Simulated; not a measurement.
**Molecular dynamics of ZrH2OF4 (part 1 of 3)**

ZrH2OF4, computed with RKS B3LYP/def2-SVP.

It belongs to a series of runs on one base structure; here: dynamics from the highest image of the converged band. Figures and captions count atoms from 1; the log counts them from 0 in places.

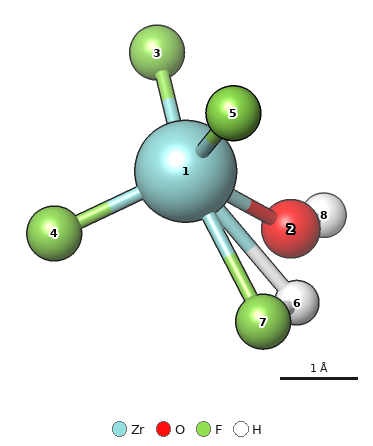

Fig. 1: The structure as given in the input (ball-and-stick view, seen at a tilt; atoms are numbered from 1 in the order of the input). Sticks mark near contacts. Bond lengths as drawn: F–H 1.07 Å, F–Zr 1.91 to 2.26 Å, H–O 0.96 Å, H–Zr 2.30 Å and O–Zr 2.07 Å.

Input
```yaml
crystal:
  periodic: [false, false, false]
  atoms:
    - { symbol: Zr, position_ang: [-0.479922, 0.063973, -0.596551] }
    - { symbol: O, position_ang: [0.838251, -0.671047, 0.825355] }
    - { symbol: F, position_ang: [-0.657331, -1.615559, -1.484585] }
    - { symbol: F, position_ang: [-2.279368, 0.441619, -0.094353] }
    - { symbol: F, position_ang: [0.18125, 1.183818, -1.989851] }
    - { symbol: H, position_ang: [0.787702, 0.573863, 1.250542] }
    - { symbol: F, position_ang: [0.301411, 1.485289, 0.979231] }
    - { symbol: H, position_ang: [1.308008, -1.461857, 1.110111] }
basis:
  gaussian: { orbitals: def2-SVP }
hamiltonian:
  xc: b3lyp
md:
  timestep: 0.5
  n_steps: 200
  ensemble: nve
  temperature: 300.0
  initial_velocities: maxwell_boltzmann
  seed: 5118
```

Hardware: 2 threads of AMD EPYC (Zen 5), 16 GiB of memory available, shared host.

Launched with:
```bash
dft run input.yaml --threads 2 --pin off --max-ram 3072MiB --backend cpu --events-out ev --progress --plain --runs-dir out
```

The program's output
```
Engine: dft, x86_64-unknown-linux-gnu
Functional definition: B3LYP
  parameter a0 = 0.2
  parameter ax = 0.72
  parameter ac = 0.81
  exchange = (1 - a0 - ax)*slater_x + ax*b88_x + a0*exact_x
  correlation = (1 - ac)*vwn_rpa_c + ac*lyp_c
1157 factors; integrals over basis functions are off by at most 2.7e-4 eV
mean field evaluation 1: about -14216.1908 eV, gradient 8.2e1 eV
mean field evaluation 2: about -14165.2518 eV, gradient 1.9e2 eV
mean field evaluation 4: about -14226.9247 eV, gradient 1.0e1 eV
mean field evaluation 8: about -14227.1255 eV, gradient 2.1e-1 eV
mean field evaluation 16: about -14227.1256 eV, gradient 3.6e-5 eV
mean field -14227.12562020 eV, -522.8372230504 hartree, gradient 3.6e-5 eV, S^2 0.000000; 0 other end points of the search recorded, 0 dependent functions left out
the calculation of the forces begins
reference -14227.12594501 eV, -522.8372349866 hartree; 29, 29 occupied and 82, 82 virtual orbitals, 1157 factors
md step     0: t =     0.00 fs  T =   300.0 K  F+E_penalty+E_count = -14227.12562020 eV  E_kin = 0.232668 eV  conserved = -14226.89295220 eV  (27 SCF iters)
these checks for a lower state are left out or cut short: starts, cluster_reference, orbital_swaps, neighbouring_geometries, increment
1157 factors; integrals over basis functions are off by at most 2.8e-4 eV
mean field -14227.12388784 eV, -522.8371593872 hartree, gradient 1.3e-5 eV, S^2 0.000000; 0 other end points of the search recorded, 0 dependent functions left out
the calculation of the forces begins
reference -14227.12421275 eV, -522.8371713275 hartree; 29, 29 occupied and 82, 82 virtual orbitals, 1157 factors
md step     1: t =     0.50 fs  T =   297.8 K  F+E_penalty+E_count = -14227.12388784 eV  E_kin = 0.230956 eV  conserved = -14226.89293139 eV  (32 SCF iters)
[... from here on the SCF iterations and repeated set-up lines of each step are left out, up to the last step ...]
md step     2: t =     1.00 fs  T =   289.0 K  F+E_penalty+E_count = -14227.11697863 eV  E_kin = 0.224109 eV  conserved = -14226.89286992 eV  (32 SCF iters)
md step     3: t =     1.50 fs  T =   274.7 K  F+E_penalty+E_count = -14227.10584946 eV  E_kin = 0.213071 eV  conserved = -14226.89277833 eV  (32 SCF iters)
md step     4: t =     2.00 fs  T =   256.9 K  F+E_penalty+E_count = -14227.09194267 eV  E_kin = 0.199273 eV  conserved = -14226.89266931 eV  (31 SCF iters)
md step     5: t =     2.50 fs  T =   237.8 K  F+E_penalty+E_count = -14227.07698605 eV  E_kin = 0.184430 eV  conserved = -14226.89255586 eV  (32 SCF iters)
md step     6: t =     3.00 fs  T =   219.6 K  F+E_penalty+E_count = -14227.06278757 eV  E_kin = 0.170338 eV  conserved = -14226.89244972 eV  (32 SCF iters)
md step     7: t =     3.50 fs  T =   204.6 K  F+E_penalty+E_count = -14227.05104365 eV  E_kin = 0.158682 eV  conserved = -14226.89236174 eV  (32 SCF iters)
md step     8: t =     4.00 fs  T =   194.5 K  F+E_penalty+E_count = -14227.04316277 eV  E_kin = 0.150861 eV  conserved = -14226.89230191 eV  (32 SCF iters)
md step     9: t =     4.50 fs  T =   190.6 K  F+E_penalty+E_count = -14227.04010280 eV  E_kin = 0.147823 eV  conserved = -14226.89228005 eV  (32 SCF iters)
md step    10: t =     5.00 fs  T =   193.3 K  F+E_penalty+E_count = -14227.04221867 eV  E_kin = 0.149914 eV  conserved = -14226.89230491 eV  (32 SCF iters)
md step    11: t =     5.50 fs  T =   202.1 K  F+E_penalty+E_count = -14227.04912850 eV  E_kin = 0.156745 eV  conserved = -14226.89238389 eV  (32 SCF iters)
md step    12: t =     6.00 fs  T =   215.4 K  F+E_penalty+E_count = -14227.05961348 eV  E_kin = 0.167093 eV  conserved = -14226.89252056 eV  (32 SCF iters)
md step    13: t =     6.50 fs  T =   230.6 K  F+E_penalty+E_count = -14227.07158939 eV  E_kin = 0.178879 eV  conserved = -14226.89271049 eV  (32 SCF iters)
md step    14: t =     7.00 fs  T =   244.1 K  F+E_penalty+E_count = -14227.08221680 eV  E_kin = 0.189283 eV  conserved = -14226.89293385 eV  (32 SCF iters)
md step    15: t =     7.50 fs  T =   251.6 K  F+E_penalty+E_count = -14227.08825552 eV  E_kin = 0.195109 eV  conserved = -14226.89314656 eV  (32 SCF iters)
md step    16: t =     8.00 fs  T =   249.5 K  F+E_penalty+E_count = -14227.08678402 eV  E_kin = 0.193508 eV  conserved = -14226.89327587 eV  (32 SCF iters)
md step    17: t =     8.50 fs  T =   236.1 K  F+E_penalty+E_count = -14227.07631622 eV  E_kin = 0.183081 eV  conserved = -14226.89323490 eV  (29 SCF iters)
md step    18: t =     9.00 fs  T =   212.9 K  F+E_penalty+E_count = -14227.05805275 eV  E_kin = 0.165081 eV  conserved = -14226.89297140 eV  (31 SCF iters)
md step    19: t =     9.50 fs  T =   185.7 K  F+E_penalty+E_count = -14227.03652252 eV  E_kin = 0.143983 eV  conserved = -14226.89253909 eV  (32 SCF iters)
md step    20: t =    10.00 fs  T =   163.1 K  F+E_penalty+E_count = -14227.01861780 eV  E_kin = 0.126492 eV  conserved = -14226.89212584 eV  (32 SCF iters)
md step    21: t =    10.50 fs  T =   153.1 K  F+E_penalty+E_count = -14227.01072750 eV  E_kin = 0.118766 eV  conserved = -14226.89196122 eV  (32 SCF iters)
md step    22: t =    11.00 fs  T =   158.9 K  F+E_penalty+E_count = -14227.01537011 eV  E_kin = 0.123227 eV  conserved = -14226.89214272 eV  (33 SCF iters)
md step    23: t =    11.50 fs  T =   176.9 K  F+E_penalty+E_count = -14227.02978331 eV  E_kin = 0.137231 eV  conserved = -14226.89255208 eV  (32 SCF iters)
md step    24: t =    12.00 fs  T =   199.4 K  F+E_penalty+E_count = -14227.04762148 eV  E_kin = 0.154662 eV  conserved = -14226.89295994 eV  (31 SCF iters)
md step    25: t =    12.50 fs  T =   218.1 K  F+E_penalty+E_count = -14227.06232015 eV  E_kin = 0.169123 eV  conserved = -14226.89319706 eV  (31 SCF iters)
md step    26: t =    13.00 fs  T =   227.5 K  F+E_penalty+E_count = -14227.06970161 eV  E_kin = 0.176473 eV  conserved = -14226.89322822 eV  (32 SCF iters)
md step    27: t =    13.50 fs  T =   226.4 K  F+E_penalty+E_count = -14227.06866951 eV  E_kin = 0.175557 eV  conserved = -14226.89311280 eV  (32 SCF iters)
md step    28: t =    14.00 fs  T =   216.0 K  F+E_penalty+E_count = -14227.06045831 eV  E_kin = 0.167525 eV  conserved = -14226.89293321 eV  (32 SCF iters)
md step    29: t =    14.50 fs  T =   199.5 K  F+E_penalty+E_count = -14227.04744424 eV  E_kin = 0.154692 eV  conserved = -14226.89275187 eV  (32 SCF iters)
md step    30: t =    15.00 fs  T =   180.0 K  F+E_penalty+E_count = -14227.03218738 eV  E_kin = 0.139586 eV  conserved = -14226.89260105 eV  (32 SCF iters)
md step    31: t =    15.50 fs  T =   160.4 K  F+E_penalty+E_count = -14227.01689789 eV  E_kin = 0.124408 eV  conserved = -14226.89249017 eV  (31 SCF iters)
md step    32: t =    16.00 fs  T =   142.9 K  F+E_penalty+E_count = -14227.00324710 eV  E_kin = 0.110831 eV  conserved = -14226.89241620 eV  (31 SCF iters)
md step    33: t =    16.50 fs  T =   128.9 K  F+E_penalty+E_count = -14226.99237670 eV  E_kin = 0.100005 eV  conserved = -14226.89237174 eV  (32 SCF iters)
md step    34: t =    17.00 fs  T =   119.4 K  F+E_penalty+E_count = -14226.98498559 eV  E_kin = 0.092635 eV  conserved = -14226.89235022 eV  (25 SCF iters)
md step    35: t =    17.50 fs  T =   114.8 K  F+E_penalty+E_count = -14226.98141911 eV  E_kin = 0.089072 eV  conserved = -14226.89234697 eV  (26 SCF iters)
md step    36: t =    18.00 fs  T =   115.2 K  F+E_penalty+E_count = -14226.98173081 eV  E_kin = 0.089371 eV  conserved = -14226.89236023 eV  (28 SCF iters)
md step    37: t =    18.50 fs  T =   120.3 K  F+E_penalty+E_count = -14226.98570779 eV  E_kin = 0.093318 eV  conserved = -14226.89238997 eV  (24 SCF iters)
md step    38: t =    19.00 fs  T =   129.5 K  F+E_penalty+E_count = -14226.99287188 eV  E_kin = 0.100435 eV  conserved = -14226.89243729 eV  (25 SCF iters)
md step    39: t =    19.50 fs  T =   141.8 K  F+E_penalty+E_count = -14227.00246916 eV  E_kin = 0.109966 eV  conserved = -14226.89250352 eV  (33 SCF iters)
md step    40: t =    20.00 fs  T =   155.8 K  F+E_penalty+E_count = -14227.01346020 eV  E_kin = 0.120870 eV  conserved = -14226.89258983 eV  (32 SCF iters)
md step    41: t =    20.50 fs  T =   170.0 K  F+E_penalty+E_count = -14227.02451895 eV  E_kin = 0.131823 eV  conserved = -14226.89269616 eV  (32 SCF iters)
md step    42: t =    21.00 fs  T =   182.1 K  F+E_penalty+E_count = -14227.03405624 eV  E_kin = 0.141237 eV  conserved = -14226.89281875 eV  (32 SCF iters)
md step    43: t =    21.50 fs  T =   190.0 K  F+E_penalty+E_count = -14227.04030669 eV  E_kin = 0.147362 eV  conserved = -14226.89294506 eV  (31 SCF iters)
md step    44: t =    22.00 fs  T =   191.5 K  F+E_penalty+E_count = -14227.04155117 eV  E_kin = 0.148504 eV  conserved = -14226.89304750 eV  (32 SCF iters)
md step    45: t =    22.50 fs  T =   185.0 K  F+E_penalty+E_count = -14227.03655804 eV  E_kin = 0.143477 eV  conserved = -14226.89308113 eV  (32 SCF iters)
md step    46: t =    23.00 fs  T =   170.5 K  F+E_penalty+E_count = -14227.02525523 eV  E_kin = 0.132260 eV  conserved = -14226.89299560 eV  (32 SCF iters)
md step    47: t =    23.50 fs  T =   150.4 K  F+E_penalty+E_count = -14227.00943298 eV  E_kin = 0.116665 eV  conserved = -14226.89276790 eV  (32 SCF iters)
md step    48: t =    24.00 fs  T =   129.6 K  F+E_penalty+E_count = -14226.99297956 eV  E_kin = 0.100533 eV  conserved = -14226.89244652 eV  (31 SCF iters)
md step    49: t =    24.50 fs  T =   114.6 K  F+E_penalty+E_count = -14226.98104413 eV  E_kin = 0.088881 eV  conserved = -14226.89216301 eV  (32 SCF iters)
md step    50: t =    25.00 fs  T =   110.8 K  F+E_penalty+E_count = -14226.97802627 eV  E_kin = 0.085956 eV  conserved = -14226.89206977 eV  (25 SCF iters)
md step    51: t =    25.50 fs  T =   120.0 K  F+E_penalty+E_count = -14226.98533559 eV  E_kin = 0.093104 eV  conserved = -14226.89223131 eV  (25 SCF iters)
md step    52: t =    26.00 fs  T =   139.1 K  F+E_penalty+E_count = -14227.00047039 eV  E_kin = 0.107901 eV  conserved = -14226.89256915 eV  (31 SCF iters)
md step    53: t =    26.50 fs  T =   161.5 K  F+E_penalty+E_count = -14227.01817241 eV  E_kin = 0.125250 eV  conserved = -14226.89292214 eV  (31 SCF iters)
md step    54: t =    27.00 fs  T =   180.1 K  F+E_penalty+E_count = -14227.03281750 eV  E_kin = 0.139661 eV  conserved = -14226.89315636 eV  (32 SCF iters)
md step    55: t =    27.50 fs  T =   189.9 K  F+E_penalty+E_count = -14227.04047262 eV  E_kin = 0.147247 eV  conserved = -14226.89322524 eV  (28 SCF iters)
md step    56: t =    28.00 fs  T =   189.0 K  F+E_penalty+E_count = -14227.03970522 eV  E_kin = 0.146550 eV  conserved = -14226.89315527 eV  (32 SCF iters)
md step    57: t =    28.50 fs  T =   178.3 K  F+E_penalty+E_count = -14227.03128179 eV  E_kin = 0.138280 eV  conserved = -14226.89300175 eV  (31 SCF iters)
md step    58: t =    29.00 fs  T =   160.6 K  F+E_penalty+E_count = -14227.01737317 eV  E_kin = 0.124557 eV  conserved = -14226.89281586 eV  (32 SCF iters)
md step    59: t =    29.50 fs  T =   139.4 K  F+E_penalty+E_count = -14227.00076808 eV  E_kin = 0.108135 eV  conserved = -14226.89263297 eV  (32 SCF iters)
md step    60: t =    30.00 fs  T =   118.4 K  F+E_penalty+E_count = -14226.98429714 eV  E_kin = 0.091823 eV  conserved = -14226.89247405 eV  (32 SCF iters)
md step    61: t =    30.50 fs  T =   100.7 K  F+E_penalty+E_count = -14226.97046618 eV  E_kin = 0.078115 eV  conserved = -14226.89235162 eV  (32 SCF iters)
md step    62: t =    31.00 fs  T =    88.9 K  F+E_penalty+E_count = -14226.96122683 eV  E_kin = 0.068953 eV  conserved = -14226.89227382 eV  (25 SCF iters)
md step    63: t =    31.50 fs  T =    84.6 K  F+E_penalty+E_count = -14226.95782421 eV  E_kin = 0.065577 eV  conserved = -14226.89224673 eV  (25 SCF iters)
md step    64: t =    32.00 fs  T =    88.2 K  F+E_penalty+E_count = -14226.96068870 eV  E_kin = 0.068414 eV  conserved = -14226.89227496 eV  (24 SCF iters)
md step    65: t =    32.50 fs  T =    99.3 K  F+E_penalty+E_count = -14226.96936236 eV  E_kin = 0.077001 eV  conserved = -14226.89236131 eV  (32 SCF iters)
md step    66: t =    33.00 fs  T =   116.0 K  F+E_penalty+E_count = -14226.98246651 eV  E_kin = 0.089961 eV  conserved = -14226.89250548 eV  (31 SCF iters)
md step    67: t =    33.50 fs  T =   135.4 K  F+E_penalty+E_count = -14226.99773276 eV  E_kin = 0.105032 eV  conserved = -14226.89270059 eV  (31 SCF iters)
md step    68: t =    34.00 fs  T =   153.7 K  F+E_penalty+E_count = -14227.01214875 eV  E_kin = 0.119222 eV  conserved = -14226.89292709 eV  (32 SCF iters)
md step    69: t =    34.50 fs  T =   166.5 K  F+E_penalty+E_count = -14227.02230925 eV  E_kin = 0.129165 eV  conserved = -14226.89314408 eV  (32 SCF iters)
md step    70: t =    35.00 fs  T =   169.9 K  F+E_penalty+E_count = -14227.02508942 eV  E_kin = 0.131806 eV  conserved = -14226.89328383 eV  (32 SCF iters)
md step    71: t =    35.50 fs  T =   161.7 K  F+E_penalty+E_count = -14227.01869267 eV  E_kin = 0.125429 eV  conserved = -14226.89326330 eV  (32 SCF iters)
md step    72: t =    36.00 fs  T =   142.9 K  F+E_penalty+E_count = -14227.00386172 eV  E_kin = 0.110834 eV  conserved = -14226.89302743 eV  (32 SCF iters)
md step    73: t =    36.50 fs  T =   118.6 K  F+E_penalty+E_count = -14226.98458348 eV  E_kin = 0.091966 eV  conserved = -14226.89261767 eV  (32 SCF iters)
md step    74: t =    37.00 fs  T =    96.9 K  F+E_penalty+E_count = -14226.96732351 eV  E_kin = 0.075118 eV  conserved = -14226.89220563 eV  (28 SCF iters)
md step    75: t =    37.50 fs  T =    85.6 K  F+E_penalty+E_count = -14226.95840515 eV  E_kin = 0.066390 eV  conserved = -14226.89201474 eV  (31 SCF iters)
md step    76: t =    38.00 fs  T =    88.4 K  F+E_penalty+E_count = -14226.96073540 eV  E_kin = 0.068581 eV  conserved = -14226.89215404 eV  (32 SCF iters)
md step    77: t =    38.50 fs  T =   102.8 K  F+E_penalty+E_count = -14226.97222341 eV  E_kin = 0.079698 eV  conserved = -14226.89252559 eV  (32 SCF iters)
md step    78: t =    39.00 fs  T =   121.5 K  F+E_penalty+E_count = -14226.98717159 eV  E_kin = 0.094259 eV  conserved = -14226.89291236 eV  (32 SCF iters)
md step    79: t =    39.50 fs  T =   137.1 K  F+E_penalty+E_count = -14226.99943490 eV  E_kin = 0.106291 eV  conserved = -14226.89314414 eV  (31 SCF iters)
md step    80: t =    40.00 fs  T =   144.2 K  F+E_penalty+E_count = -14227.00501271 eV  E_kin = 0.111834 eV  conserved = -14226.89317830 eV  (32 SCF iters)
md step    81: t =    40.50 fs  T =   141.5 K  F+E_penalty+E_count = -14227.00283838 eV  E_kin = 0.109771 eV  conserved = -14226.89306721 eV  (31 SCF iters)
md step    82: t =    41.00 fs  T =   130.5 K  F+E_penalty+E_count = -14226.99412882 eV  E_kin = 0.101239 eV  conserved = -14226.89288980 eV  (32 SCF iters)
md step    83: t =    41.50 fs  T =   114.2 K  F+E_penalty+E_count = -14226.98125583 eV  E_kin = 0.088549 eV  conserved = -14226.89270728 eV  (32 SCF iters)
md step    84: t =    42.00 fs  T =    95.8 K  F+E_penalty+E_count = -14226.96681325 eV  E_kin = 0.074261 eV  conserved = -14226.89255244 eV  (32 SCF iters)
md step    85: t =    42.50 fs  T =    78.2 K  F+E_penalty+E_count = -14226.95308010 eV  E_kin = 0.060643 eV  conserved = -14226.89243662 eV  (31 SCF iters)
md step    86: t =    43.00 fs  T =    63.8 K  F+E_penalty+E_count = -14226.94180467 eV  E_kin = 0.049445 eV  conserved = -14226.89235995 eV  (31 SCF iters)
md step    87: t =    43.50 fs  T =    54.0 K  F+E_penalty+E_count = -14226.93416707 eV  E_kin = 0.041848 eV  conserved = -14226.89231861 eV  (32 SCF iters)
md step    88: t =    44.00 fs  T =    49.6 K  F+E_penalty+E_count = -14226.93081371 eV  E_kin = 0.038506 eV  conserved = -14226.89230817 eV  (25 SCF iters)
md step    89: t =    44.50 fs  T =    51.0 K  F+E_penalty+E_count = -14226.93191121 eV  E_kin = 0.039587 eV  conserved = -14226.89232431 eV  (25 SCF iters)
```

Time and hardware: the B3LYP/def2-SVP dynamics run behind this (8 atoms in its input) took 4.4 min of wall time on 2 threads of AMD EPYC 9R45 (Zen 5). The machine was shared with other jobs. The program was a development build.
